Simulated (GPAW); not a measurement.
# Eigenchannels: Mg chain with one atom pushed 0.3 Å aside at constant bond length

The transmission of a Mg chain with one atom pushed 0.3 Å aside at constant bond length is taken apart here into eigenchannels, independent ways through the junction (LDA in GPAW, DZP basis). They are numbered by size at each energy, so that one number can stand for different waves at different energies. The atoms stand where they were built, without relaxation. Both spins are treated alike.

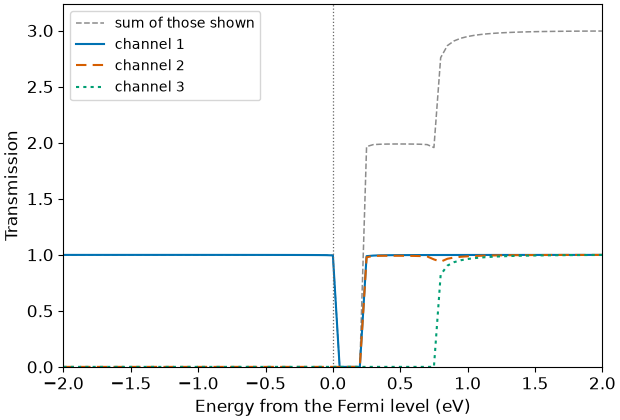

At the Fermi level channel 1, channel 2 and channel 3 pass 0.99, 0.00 and 0.00 of an electron wave for each spin; at low temperature practically all the current takes one of them. In this window channel 2 passes more than a tenth only from 0.25 eV on. The leads are straight, evenly spaced chains, which a free chain of such atoms needn't be. Between the leads the chain isn't straight: an atom stands 0.3 Å off the axis.

Values given without a source come from calculations.

The run (GPAW, transmission, LDA, LCAO, Mg, 11 atoms, k-mesh 1×1×3, basis dzp, transverse mesh 1×1) took 29 s on 1 thread of Arm Neoverse V2, shared host.
